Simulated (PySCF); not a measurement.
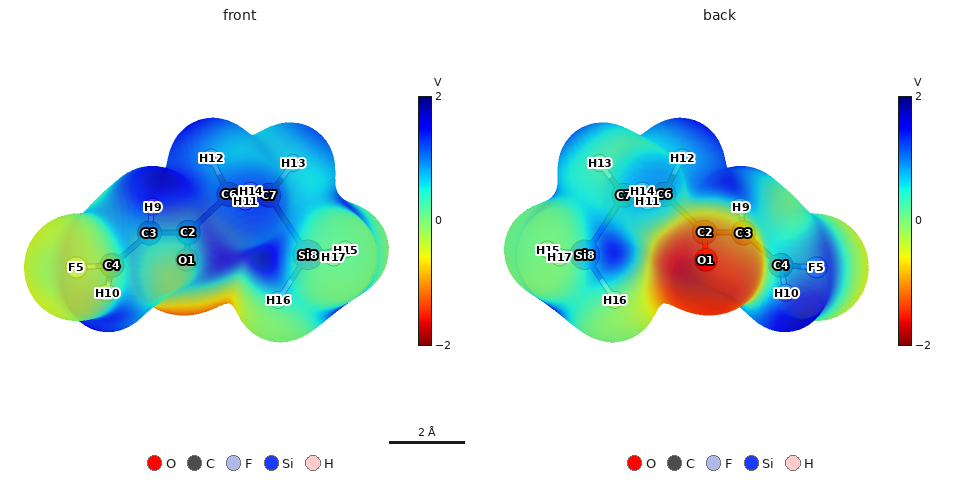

C$_{5}$H$_{9}$FOSi (SMILES O=C(/C=C/F)CC[SiH3]). The molecular electrostatic potential painted on the density surface at 0.004 e/bohr³, seen from the front and from behind; red is negative and blue positive.

Geometry: GFN2-xTB.

Level of theory: PySCF, PBE0/pcSseg-1, SCF density, gas phase, non-relativistic.

```csv
atom,x (Å),y (Å),z (Å)
O,0.5701,0.0265,-1.4686
C,0.8011,-0.1305,-0.2918
C,2.1160,0.1821,0.3084
C,3.0905,0.6931,-0.4329
F,4.2868,0.9949,0.0671
C,-0.2095,-0.6678,0.6904
C,-1.5598,-0.9560,0.0483
Si,-2.4795,0.6098,-0.5318
H,2.2615,-0.0101,1.3602
H,3.0056,0.9101,-1.4890
H,-0.3118,0.0575,1.5025
H,0.2181,-1.5783,1.1259
H,-2.1796,-1.4949,0.7674
H,-1.4050,-1.6247,-0.7991
H,-3.7666,0.1806,-1.0833
H,-1.7300,1.3831,-1.5118
H,-2.7151,1.4366,0.6609
```

Which sites attract a positive test charge, and which a negative one?

Answer. A positive charge is drawn to the negative regions and a negative charge to the positive ones. The most negative region (about −1.7 V, or −39 kcal/mol for a unit charge) lies over O1, the most positive (about +1.7 V, or +39 kcal/mol for a unit charge) over Si8, H9 and H10. O1 is a likely acceptor of a hydrogen bond.

Run time: the PBE0/pcSseg-1 NMR shielding run behind this (17 atoms in its input) took 66 s of wall time on one thread of Arm Neoverse N1, with a peak memory of 0.83 GiB. The host was shared with other jobs.
